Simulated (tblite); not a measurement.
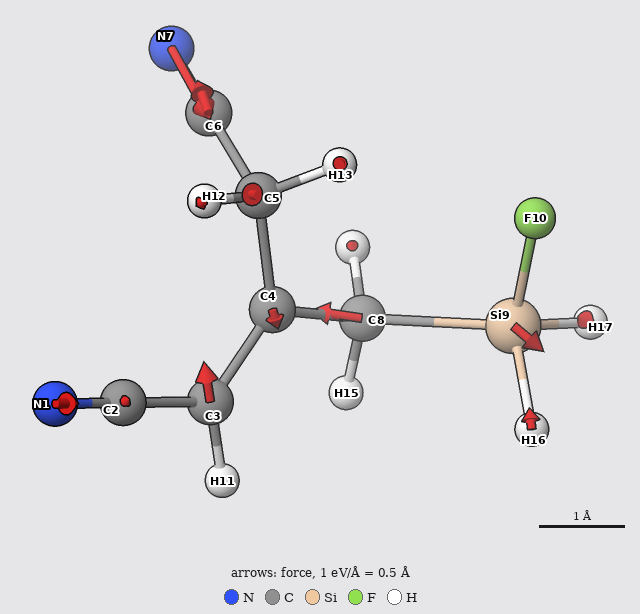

Starting geometry of C$_{6}$H$_{7}$FN$_{2}$Si with the computed forces as red arrows. A ball-and-stick model, seen at a tilt.

These are results of GFN2-xTB geometry optimisation, gas phase in tblite 0.8.0, not measurements. 

Question: What follows when this structure is relaxed?

Answer: It isn't relaxed: the largest force vector, on an N atom, is 2.53 eV/Å. The final displacements have little in common with the starting forces (cosine between the two patterns 0.17). An N atom moves most after the best rigid fit: 0.28 Å. Largest moves by element: N 0.28 Å, H 0.27 Å, C 0.21 Å, F 0.17 Å, Si 0.13 Å. Among the contacts that change: C–C 1.527 → 1.486 Å, C–C 1.482 → 1.443 Å, C–Si 1.880 → 1.916 Å, H–Si 1.485 → 1.453 Å. Bond angles that change, for instance: H–Si–H 110.9° → 117.1°, C–C–Si 117.3° → 111.2°, F–Si–H 108.5° → 104.4°. Over 86 geometry steps the energy falls by 21.0 kJ/mol.

Time and hardware: the GFN2-xTB geometry optimisation behind this (17 atoms in its input) took 1.2 s (wall time) on one thread of Arm Neoverse N1, with a peak memory of 0.18 GiB. The host was shared with other jobs, which can slow a run.
